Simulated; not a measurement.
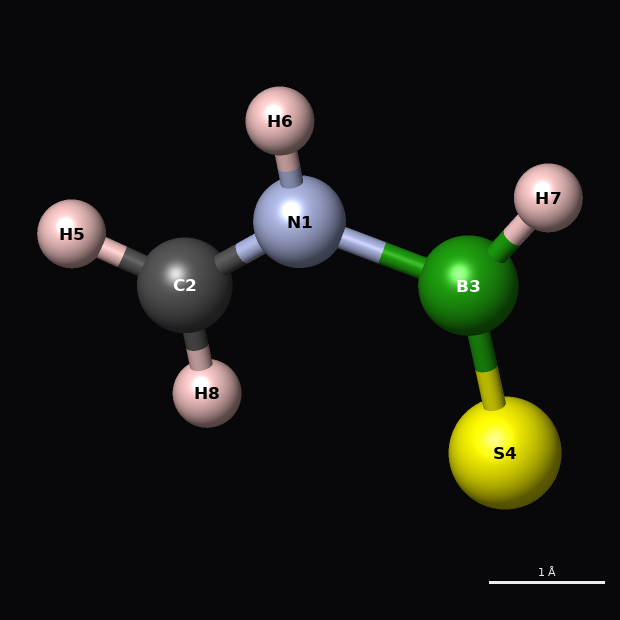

Orthographic view with a scale bar. Computed geometry: PBE0-D4/def2-TZVP optimisation. No frequency run is at hand to confirm it as a minimum.

Write Cartesian coordinates in Å in the frame of the picture: x to the right, y up, z towards the viewer, origin at the mean of the atomic positions.

```xyz
8
CH4BNS
N   -0.18   0.46   0.23
C   -1.19  -0.10  -0.32
B    1.29  -0.10   0.22
S    1.61  -1.56  -0.57
H   -2.17   0.35  -0.27
H   -0.36   1.33   0.71
H    1.99   0.66   0.83
H   -0.99  -1.04  -0.83
```

Time and hardware: the PBE0-D4/def2-TZVP run behind this (8 atoms in its input) needed 29 s (wall time) on 2 threads of Arm Neoverse V1. The host was shared with other jobs. The program was a development build.
